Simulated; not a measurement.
# How bonds meet in amorphous 85TeO₂–15Bi₂O₃ (mol %)

Amorphous 85TeO₂–15Bi₂O₃ (mol %) at 6.26 g/cm³. 109 atoms were held at 1800 K for 1 ps with the machine-learned potential MACE-MP-0b2 and cooled to 300 K within 6.6 ps, which gives the atoms little time to settle. After that the atoms were relaxed with PBE in the fixed cell. The density is an input, not a result. At this density PBE finds a pressure of 2.0 GPa: the cell would rather grow.

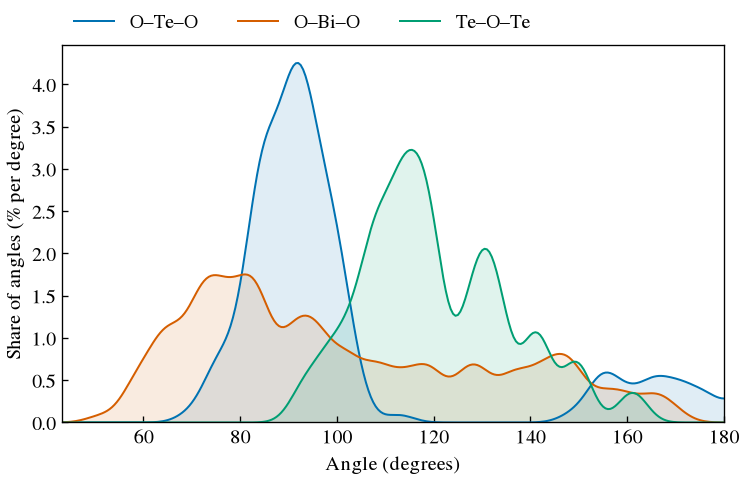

The O–Te–O angles average 101.2° with a standard deviation of 27.1°; 13 of the 28 Te atoms have four neighbours, 11 three, 3 five and 1 six, counted to 2.5 Å. The O–Bi–O angles average 100.9° with a standard deviation of 30.3°; 5 of the 10 Bi atoms have six neighbours, 3 seven and 2 eight, counted to 3.3 Å. The Te–O–Te angles average 120.7° with a standard deviation of 15.5°. The curves are smoothed by 3°.

Values given without a source come from calculations.

Measured cost: 11 min on 4 threads of Arm Neoverse V2, shared host (relaxation of atoms, PBE, Bi10Te28O71, 109 atoms, k-mesh 1×1×1, cutoff 420 eV).
